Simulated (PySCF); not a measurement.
## Electronic structure of C$_{6}$H$_{11}$NSi$_{2}$ (SMILES CC[C@H]([SiH3])[SiH2]C#CC#N) in real space

Input

```
{"job": {"kind": "nmr", "xc": "PBE0", "basis": "pcSseg-1"}, "charge": 0, "multiplicity": 1}
C     -1.885800     1.995768    -1.046494
C     -1.892471     0.591648    -0.453793
C     -0.528272    -0.104469    -0.513033
Si    -0.695596    -1.924340     0.053721
Si     0.811035     0.859814     0.442301
C      2.328488    -0.204136     0.539865
C      3.333290    -0.880346     0.600374
C      4.456117    -1.650011     0.664731
N      5.403595    -2.299658     0.716972
H     -2.896294     2.398480    -1.079139
H     -1.271657     2.667877    -0.451218
H     -1.492403     1.979547    -2.061261
H     -2.624057    -0.010591    -1.001048
H     -2.231880     0.642652     0.584117
H     -0.218215    -0.129479    -1.564726
H     -1.087122    -1.955704     1.464543
H     -1.735427    -2.570765    -0.751525
H      0.577498    -2.617317    -0.134813
H      1.253593     2.082414    -0.241976
H      0.390429     1.139291     1.819668
```

Run with:

```sh
OMP_NUM_THREADS=1 python probes_run.py task.json out
```

Geometry: GFN2-xTB.

These are results of PBE0/pcSseg-1, SCF density, gas phase, non-relativistic in PySCF, not measurements.

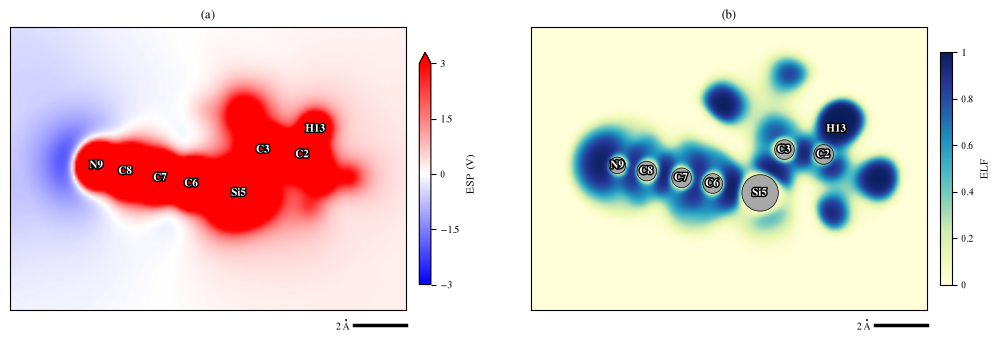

Figure 1. (a) electrostatic potential; (b) ELF on the plane of atoms C3, Si5 and C6. Grey discs cover the atomic cores in the ELF map.

Read the bonding off the picture.

Answer.
- The plane passes through C, Si, N and H nuclei.
- C–N (1.15 Å): the ELF peaks at about 0.85 between the atoms: a short, multiple covalent bond.
- C–C (1.21 Å): the ELF peaks at about 0.85 between the atoms (a multiple bond).
- C–Si (1.86 Å): the ELF peaks at about 0.95 between the atoms (a shared electron pair).
- C–H (1.09 Å): the ELF climbs to about 1 towards the hydrogen, as it does in any bond to H: an ordinary covalent bond to hydrogen.
- C–C (1.36 Å): the ELF peaks at about 0.95 between the atoms: localised, covalent bonding.
- The ELF also peaks beside N9, away from the bonds: lone-pair regions.
- In this plane, outside the dense part of the molecule, the potential is most negative (−2.0 V) near N9.

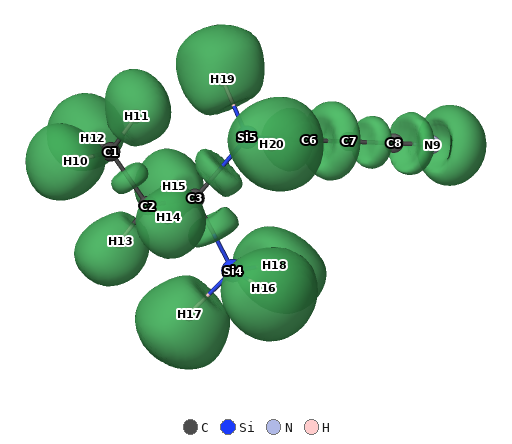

Figure 2. Isosurface of the electron localisation function at 0.8 (green), seen at a tilt. Only the valence region is drawn (cores and ρ < 0.01 e/Å³ removed).

Describe the localisation domains.

Answer. The ELF exceeds this value in four regions between bonded C–C atoms (shared pairs), one region between bonded C–N atoms (shared pairs), three regions between bonded C–Si atoms (shared pairs), eleven regions around hydrogen nuclei and one lobe on N, pointing away from the bonds (lone pairs).

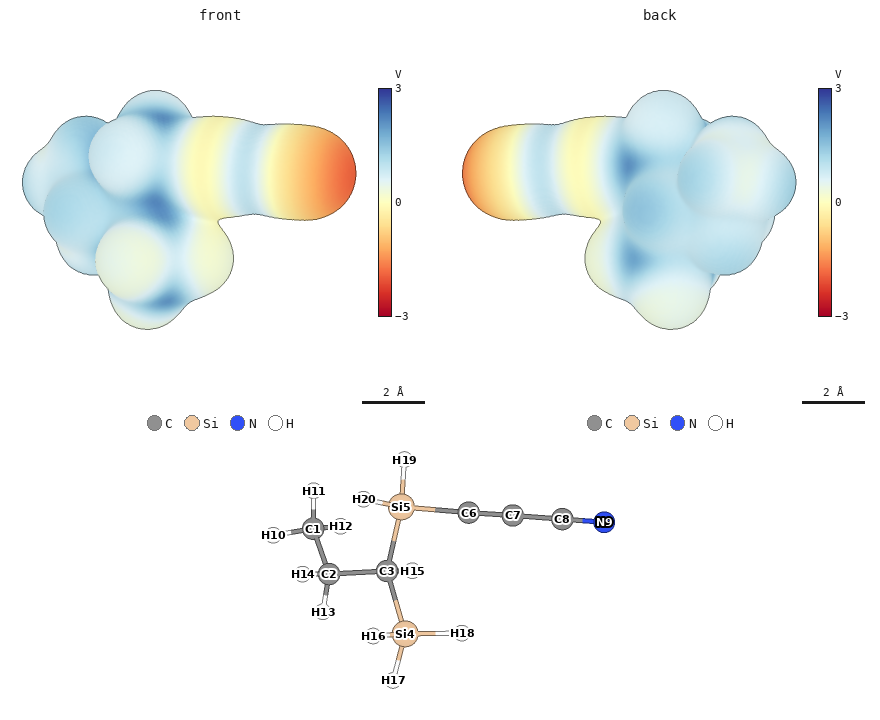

Figure 3. The molecular electrostatic potential painted on the density surface at 0.004 e/bohr³, seen from the front and from behind; red is negative and blue positive. The bare structure is drawn below in the same view.

Which sites attract a positive test charge, and which a negative one?

Answer. A positive charge is drawn to the negative regions and a negative charge to the positive ones. The most negative region (about −1.8 V, or −42 kcal/mol for a unit charge) lies over N9, the most positive (about +2.1 V, or +48 kcal/mol for a unit charge) over Si4 and Si5. N9 is a likely acceptor of a hydrogen bond.

What dipole moment does the calculation give?

Answer. Its dipole moment is 5.25 D.

Cost: the PBE0/pcSseg-1 NMR shielding run behind this (20 atoms in its input) took 54 s (wall time) on one thread of Arm Neoverse V2, with a peak memory of 0.99 GiB. The host was shared, so the time is rough.
